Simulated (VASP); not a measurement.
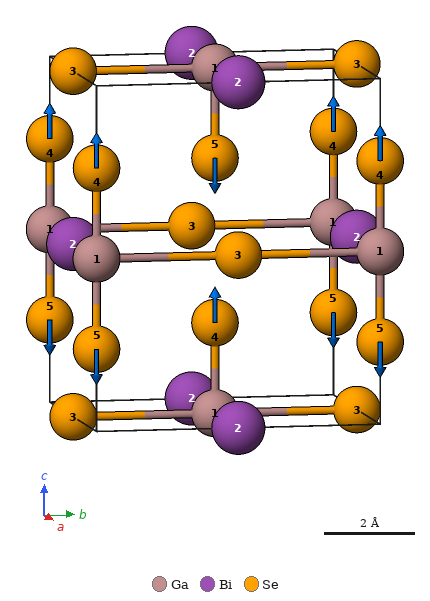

This is a relaxation of a crystal of GaBiSe$_{3}$ (a generated structure, set up in Immm). The starting structure is drawn; blue arrows show the displacements (the part carried along by the change of the cell is left out), 2 times their true length.

Style: ball-and-stick. Shown: the conventional cell (2 times the calculation's cell), slightly off an axis. Lengths and directions refer to the drawn axes.

The run lets cell and atoms move.

These are results of Kohn-Sham DFT of a periodic cell, PBE, VASP PAW PBE potentials, recommended in VASP, not measurements.

Input
```
PREC = Normal
ENCUT = 520
EDIFF = 1E-4
ISMEAR = 0
SIGMA = 0.15
LREAL = False
LASPH = True
NELM = 60
ALGO = Fast
ISIF = 3
LWAVE = False
LCHARG = False
GGA = PE
IBRION = 2
NSW = 24
EDIFFG = -0.08
```

Launched with:
```bash
cat potpaw_PBE.64/Ga_d/POTCAR potpaw_PBE.64/Bi_d/POTCAR potpaw_PBE.64/Se/POTCAR > POTCAR
mpirun -np 1 vasp_std > vasp.out
```

> Which element moves most?

Selenium: up to 0.41 Å, against 0.00 Å for bismuth.

> Describe the change and its energy.

After 15 geometry steps the energy has fallen by 643 meV per atom. The largest force component goes from 6 to 0.03 eV/Å. Pressure: 9.73 GPa at the start and −0.12 GPa at the end. The largest moves relative to the cell, 0.41 Å, are those of Se4 and Se5. Se4 goes along +c. Bi and Ga stay in place. Cell: a 5.286 → 5.809 Å (+9.9 %), b 6.475 → 5.188 Å (−19.9 %), c 7.796 → 8.248 Å (+5.8 %). Volume −6.8 %. Among the contacts that change: Bi2–Se4 3.732 → 3.024 Å, Ga1–Se3 3.237 → 2.594 Å, Se4–Se5 3.714 → 3.109 Å, Ga1–Se4 2.041 → 2.570 Å. New near contacts form, among them: Bi2–Se4 (3.73 → 3.02 Å), Bi2–Se5 (3.73 → 3.02 Å). The space group stays Immm (No. 71).

Run time: the PBE cell relaxation behind this (5 atoms in its input) needed 5.1 min of wall time on one MPI rank of Intel Xeon Platinum 8488C (Sapphire Rapids). The host was shared, so the time is rough.
